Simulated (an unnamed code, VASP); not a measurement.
# Cross-check of BN between VASP and the unnamed code

Wanted: the spread between two codes on one cell, functional and k mesh.

Method: plane waves, with VASP 6.6.1 beside it; G0W0 gap at PBE, in the unnamed code.

In doubt: GW ran without a cut-off Coulomb interaction for the vacuum, so the values of those runs are not to be relied on.

### 1. The structure

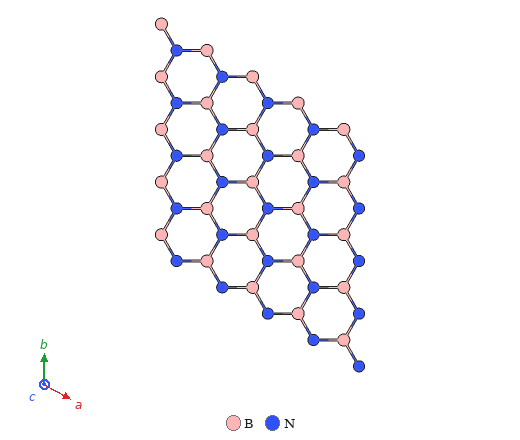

The cell as given, from above (boron pink, nitrogen blue). 5×5×1 cells are drawn.

The cell holds 2 atoms: 1 B and 1 N. Cell: a = 2.379 Å, b = 2.379 Å, c = 20.000 Å, α = 90.0°, β = 90.0°, γ = 120.0°. Vacuum lies along c.

### 2. The unnamed code: G0W0 gap, PBE

The unnamed code runs on its default PAW (the set named soft_2) files.

Quasiparticle shifts depend on high empty states and on the cores, so they are the hardest test of two PAW sets.

Input file input.yaml:

```yaml
crystal:
  lattice:
    - [2.3793424431, 0.0, 0.0]
    - [-1.1896712215, 2.060571, 0.0]
    - [0.0, 0.0, 20.0]
  atoms:
    - { symbol: B, position: [0.3333333333, 0.6666666667, 0.4999839471] }
    - { symbol: "N", position: [0.6666666667, 0.3333333333, 0.5000160529] }
hamiltonian:
  xc: pbe
  pseudopotentials: { kind: paw }
kpoints:
  mp_grid: { grid: [9, 9, 1] }
scf:
  occupations: { method: fixed }
gw:
  n_empty_bands: 188
  ecut_chi: 90.0
  qp_bands: [v2, c2]
  qp_kpoints: band_edges
  screening: { model: contour_deformation }
```

Run with:

```console
dft run input.yaml --threads 4 --pin off --max-ram 9216MiB --backend cpu --events-out ev --progress --plain --runs-dir out
```

Numbers of over 12 decimals in the logs are rounded to 6 here.

What it wrote:

```text
Engine: dft, aarch64-unknown-linux-gnu
Pseudopotentials: kind: paw
Pseudopotential: B, paw, valence charge 3, recommended cutoff 420 eV (normal), B.paw
Pseudopotential: N, paw, valence charge 5, recommended cutoff 420 eV (normal), N.paw
Functional definition: PBE
  parameter kappa = 0.804
  parameter beta = 0.066725
  exchange = pbe_x(kappa = kappa, mu = beta*pi^2/3)
  correlation = pbe_c(beta = beta)
Crystal: 2 atoms, lattice volume = 98.056 Å³
Basis set: ecut = 420 eV, 1831 PW (Γ)
Bands: 8, of which v1, the nominal top of the filled ones, is band 4 counted from 1 (3 counted from 0)
Symmetry: 6 space group operations
Space group: P3m1 (ITA 156), of the structure as read, at distance tolerance 4.6e-5 Å
k-points: 12 of 81 (time reversal used)
Non-local potential: B, projectors of the file, l = 0: 2, l = 1: 2, l = 2: 1
Non-local potential: N, projectors of the file, l = 0: 2, l = 1: 2, l = 2: 1
PAW form: soft (Blöchl's): semilocal exchange-correlation on the pseudo side does not see the compensation charge
PAW one-centre angular grid: B, 110 points (default); XC on 64 Gauss nodes
PAW one-centre angular grid: N, 110 points (default); XC on 64 Gauss nodes
Initial density: superposition of atomic densities (neutral atoms: chi_scale 0, normalization atom), corrected by the library's trained network
Initial wavefunctions: pseudopotential atomic-orbital guess
Functional: x = pbe(κ = 0.804, μ = 0.219515), c = pbe(β = 0.066725)
SCF iter   1: F=—  HF=-542.038082 eV  |F-HF|=—  |Δ(HF+E_count)|=         —  Δρ=1.24e-3  dr2=1.82e-3  ethr=1.77e-3  ⟨swp⟩=5.2  Hψ=640  notcnv=0  defer=20
preconditioner: auto → none  [insulator: Δε(μ)=4.396 eV  Ē_g=16.509 eV  n_scr=10 (ndim 8)  ℏωp=10.6 eV  f_vac=0.788  ε∞_Penn≈1.4]
SCF iter   2: F=—  HF=-542.039833 eV  |F-HF|=—  |Δ(HF+E_count)|=   1.75e-3  Δρ=5.91e-4  dr2=3.97e-4  ethr=2.27e-5  ⟨swp⟩=3.2  Hψ=274  notcnv=0  defer=24
SCF iter   3: F=—  HF=-542.040181 eV  |F-HF|=—  |Δ(HF+E_count)|=   3.49e-4  Δρ=1.32e-4  dr2=1.44e-5  ethr=4.97e-6  ⟨swp⟩=3.8  Hψ=178  notcnv=0  defer=24
SCF iter   4: F=—  HF=-542.040192 eV  |F-HF|=—  |Δ(HF+E_count)|=   1.09e-5  Δρ=4.87e-5  dr2=1.33e-6  ethr=1.81e-7  ⟨swp⟩=2.8  Hψ=182  notcnv=0  defer=24
SCF iter   5: F=—  HF=-542.040192 eV  |F-HF|=—  |Δ(HF+E_count)|=   2.08e-7  Δρ=1.83e-5  dr2=1.15e-7  ethr=1.66e-8  ⟨swp⟩=2.0  Hψ=147  notcnv=0  defer=24
SCF iter   6: F=-542.040192 eV  HF=-542.040192 eV  |F-HF|=8.05e-9  |Δ(HF+E_count)|=   7.33e-8  Δρ=4.64e-6  dr2=1.34e-8  ethr=1.25e-9  ⟨swp⟩=7.5  Hψ=543  notcnv=0
SCF 1 converged in 6 iterations: F = -542.040192 eV  dr2 = 1.34e-8
  greatest PAW one-centre occupation: 0.817 electrons in one spin orbital (limit 2), on the N atom at site 1 (counted from 0), in its partial waves of l = 0
NSCF: frozen V_eff on 12 k-points
G₀W₀ screening: q 1/12
G₀W₀ screening: q 2/12 (q-point 7)
G₀W₀ screening: q 3/12 (q-point 8)
G₀W₀ screening: q 4/12 (q-point 11)
G₀W₀ screening: q 5/12 (q-point 2)
G₀W₀ screening: q 6/12 (q-point 3)
G₀W₀ screening: q 7/12 (q-point 4)
G₀W₀ screening: q 8/12 (q-point 5)
G₀W₀ screening: q 9/12 (q-point 6)
G₀W₀ screening: q 10/12 (q-point 9)
G₀W₀ screening: q 11/12 (q-point 10)
G₀W₀ screening: q 12/12
G₀W₀ self-energy: k 1/7
G₀W₀ self-energy: k 2/7
G₀W₀ self-energy: k 3/7
G₀W₀ self-energy: k 4/7
G₀W₀ self-energy: k 5/7
G₀W₀ self-energy: k 6/7
G₀W₀ self-energy: k 7/7
NSCF: frozen V_eff on 1 k-points
SCF converged after 6 iterations
Free energy (F): -542.040192 eV
Harris-Foulkes:  -542.040192 eV  (|F-HF|=8.05e-9)
Internal energy: -542.040192 eV  (E = F + TS)
E sigma→0 (E₀):  -542.040192 eV
Fermi energy:    -3.692132 eV
--- Per-component energies (eV) ---
  E_band       = -89.729390
  E_kinetic    = 191.458582
  E_local      = -3572.405059  (includes V_loc(G=0)·N_el)
  E_nonlocal   = 59.796969
  E_hartree    = 1686.076800
  E_xc         = -94.066052
  E_vxc        = -116.780511  (∫ρ·V_xc dr)
  E_paw        = -207.821695  (= ΣΔE_a)
  E_vpaw       = -23.950803  (= ΣTr[D̂ρ^β])
  E_aug_tail   = 0.000107  (compensation charges beyond the density's cutoff)
  E_ewald      = 1394.920157
  E_smearing   = -0.000000  (= −TS)
  E_closure    = 0.000000  (closes the sum)
  Σ components = -542.040192   (vs F -542.040192, Δ=0.00e0)
--- Band table (eV; the first three rows and the last of 12) ---
  k-point 0: bands = ["-22.3007", "-9.7893", "-4.8285", "-4.8285", "0.7876", "1.6510", "1.9258", "2.8497"]
  k-point 1: bands = ["-22.0372", "-9.4274", "-5.8575", "-5.3455", "1.2263", "2.0745", "2.3632", "3.2736"]
  k-point 2: bands = ["-21.2704", "-8.3701", "-8.2393", "-6.4347", "2.5043", "3.3139", "3.6716", "4.5097"]
  k-point 11: bands = ["-18.0205", "-12.5262", "-11.0161", "-3.6921", "1.3877", "9.1690", "10.9123", "11.8940"]
--- G₀W₀: contour deformation, 6 samples at zero and on the imaginary axis and 3 off it, 81 q-points, 188 empty bands' worth ---
  eigenvalues of the whole cell's RPA ε∞ on this k-mesh (on a slab, of 1 + 4πα/V) = 1.1049, 1.5743, 1.5743; static W/v taken at q = 0 is 0.807680
  gw.qp_kpoints: band_edges: 7 of 12 stored k-points solved, in 1 pass; an edge of the gap read off the rows below is read off those points alone
    valence top: of the k-points left out ik 7 came nearest to being solved in a further pass, in band 4 (counted from 1, as in the quasiparticle table): it holds the edge there only if its correction is more favourable than any solved in that band by at least 1.936 eV; those differ by 0.371 eV
    conduction bottom: of the k-points left out ik 5 came nearest to being solved in a further pass, in band 5 (counted from 1, as in the quasiparticle table): it holds the edge there only if its correction is more favourable than any solved in that band by at least 1.300 eV; those differ by 1.019 eV
    ik  band        ε_KS         Σx   Σc(E_QP)       V_xc       Z   E_QP_lin       E_QP  E_QP is
     0     3     -4.8285   -24.5113     3.3912   -19.8397  0.8062    -6.1287    -6.1088  root
     0     4     -4.8285   -24.5113     3.3912   -19.8397  0.8062    -6.1287    -6.1088  root
     0     5      0.7876    -1.2624    -1.7123    -3.5549  0.9091     1.3703     1.3678  root
     0     6      1.6510    -0.5155    -0.9344    -1.7161  0.9408     1.9176     1.9172  root
     1     3     -5.8575   -24.4641     3.6083   -19.4697  0.7981    -7.2704    -7.2436  root
     1     4     -5.3455   -24.4017     3.4873   -19.5929  0.8027    -6.6893    -6.6669  root
     1     5      1.2263    -1.2630    -1.7210    -3.5705  0.9081     1.8155     1.8128  root
     1     6      2.0745    -0.5550    -0.9592    -1.7954  0.9393     2.3561     2.3557  root
     3     3     -7.4331   -24.3567     3.9964   -18.8910  0.7870    -8.9370    -8.9024  root
     3     4     -6.7481   -19.3927     2.9756   -14.8807  0.7763    -8.3350    -8.2844  root
     3     5      4.0167    -6.7901    -3.7364   -12.1258  0.8154     5.6629     5.6160  root
     3     6      4.5736    -1.4772    -2.0255    -4.1928  0.8923     5.2686     5.2637  root
     4     3     -7.9951   -24.4093     4.1518   -18.7544  0.7826    -9.5364    -9.4981  root
     4     4     -5.0862   -19.9529     2.5156   -16.0659  0.7938    -6.4848    -6.4575  root
     4     5      1.8295    -6.8690    -3.6788   -12.0612  0.8265     3.3711     3.3428  root
     4     6      7.0934    -4.1230    -3.2319    -8.5087  0.8453     8.2746     8.2473  root
     8     3     -8.7588   -24.4073     4.3427   -18.4921  0.7745   -10.3809   -10.3312  root
     8     4     -4.5633   -20.2994     2.4201   -16.5765  0.7972    -5.8889    -5.8661  root
     8     5      1.4678    -6.6114    -3.6893   -11.7823  0.8286     2.9754     2.9493  root
     8     6      8.4434    -5.9184    -4.0504   -11.4482  0.8271     9.9683     9.9227  root
    10     3    -10.0909   -24.5552     4.7447   -18.1179  0.7568   -11.8546   -11.7835  root
    10     4     -4.3448   -20.2379     2.3172   -16.6525  0.7990    -5.6340    -5.6130  root
    10     5      1.8205    -6.9635    -3.8500   -12.3728  0.8211     3.4110     3.3797  root
    10     6      8.6988    -1.8406    -2.5563    -5.1926  0.8700     9.5081     9.4944  root
    11     3    -11.0161   -24.9968     5.1049   -18.0766  0.7447   -12.9114   -12.8315  root
    11     4     -3.6921   -20.8940     2.2480   -17.4809  0.8022    -4.8730    -4.8572  root
    11     5      1.3877    -6.4580    -3.9142   -11.8903  0.8237     2.9341     2.9058  root
    11     6      9.1690    -2.7874    -3.5364    -7.3404  0.8695    10.2127    10.1856  root
```

It took 59 s on 4 threads of Arm Neoverse N1, shared host; peak memory 0.77 GiB.

In the SCF lines HF is the Harris–Foulkes energy and dr2 the Hartree energy of the density residual, in eV; the loop may stop once dr2 is under the threshold and the program's other checks hold. Hψ counts applications of the Hamiltonian.

[end of part 1 of 2]

[Lines on the potential files, build, host, timing and source positions are cut from VASP's logs without a mark.]

[Logs are printed without paths, hosts, clocks, repeated set-up lines and the standing remarks that a program may print on its own settings, such as how far it seeks lower states.]

[Hosts, paths, dates, database ids (printed as entryN), source tags and the programs' standing remarks are cut or masked in the printed files.]
